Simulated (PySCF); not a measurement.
```xyz
6
charge 0, multiplicity 1
N    -0.6317   -0.0564   -0.0601
C     0.6787    0.0368   -0.0033
O     1.3305   -0.8974    0.0282
H    -1.2794    0.7353    0.2523
H    -0.9798   -0.9243    0.2929
H     0.9470    1.0813    0.0843
```

Geometry: a distorted geometry made from a computed GFN2-xTB structure, not a minimum.

Work out the structure from the coordinates.

The molecule is CH₃NO. SMILES: `NC=O`. It has no ring. Among its groups: amide. Coordination, clear cases only: 1 C trigonal planar.

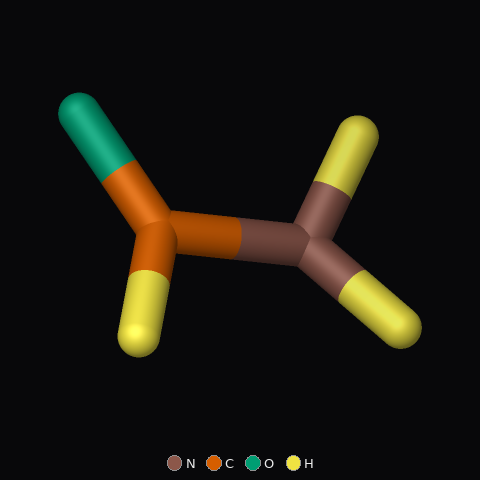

Time and hardware: the TDDFT B3LYP/def2-SVPD run behind this (6 atoms in its input) needed 2.5 s (wall time) on one thread (processor not recorded).
